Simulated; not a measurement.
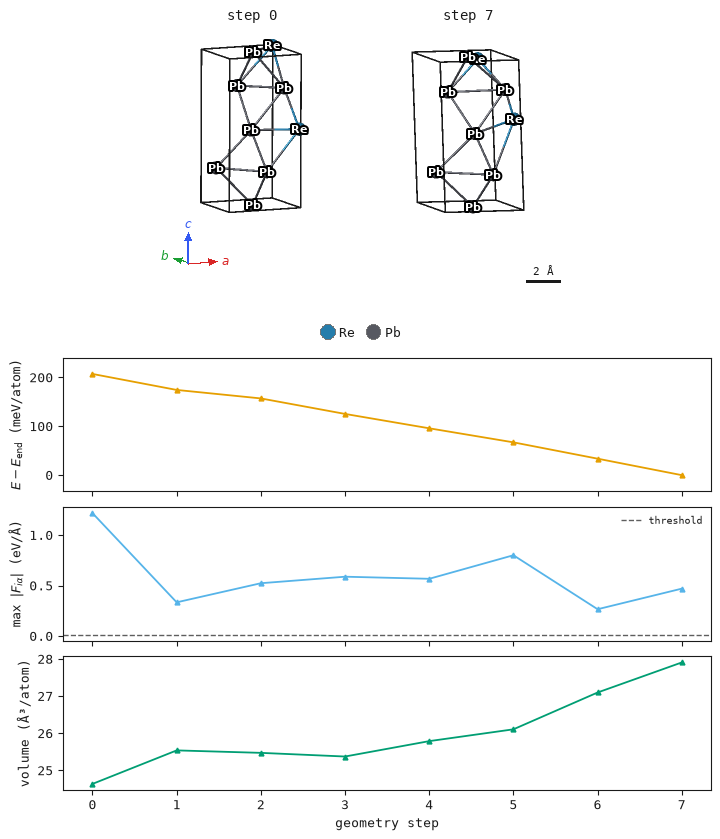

First and last geometry of a relaxation of crystalline RePb3 (built on the Cu3Au (L1_2)_221 type) (coarse preliminary run), with the history of the run. The picture is a ball-and-stick view of the cell of the calculation, seen slightly off an axis.

The calculation used an electronic-structure code, DFT PBE, scalar-relativistic, plane waves, PAW. Settings: plane-wave cutoff 420 eV; k-point mesh 6 × 6 × 4; occupations gaussian; smearing width 0.1 eV; no spin polarisation; cell and atoms relaxed; force threshold 0.015 eV/Å; at most 120 steps.

Q: Read the history and describe the run.

A: The run was cut off at its time limit before the relaxation converged, so the last structure is only a point on the way. After 7 geometry steps the energy has fallen by 207 meV per atom. Largest force component: 1.2 eV/Å at the start, 0.47 eV/Å at the end. The pressure goes from 2.41 to 0.42 GPa. The largest move relative to the cell is that of a Re atom, 0.95 Å roughly along [−3 0 −1]. Largest moves by element: Re 0.95 Å, Pb 0.52 Å. The volume changes by +13.3 %, with a 4.593 → 5.100 Å (+11.0 %), b 4.612 → 4.802 Å (+4.1 %), c 9.306 → 9.145 Å (−1.7 %), α 90.6° → 91.0°, β 89.3° → 93.9°, γ 90.3° → 87.9°. Near-neighbour distances that change, for instance: Pb–Re 3.503 → 5.091 Å, Pb–Re 3.457 → 4.805 Å, Pb–Re 3.295 → 4.373 Å, Pb–Re 3.376 → 4.445 Å. The space group stays P1 (No. 1). The run took 15 min on 1 thread of Arm Neoverse V2, on a shared host, peak memory 1 GiB.
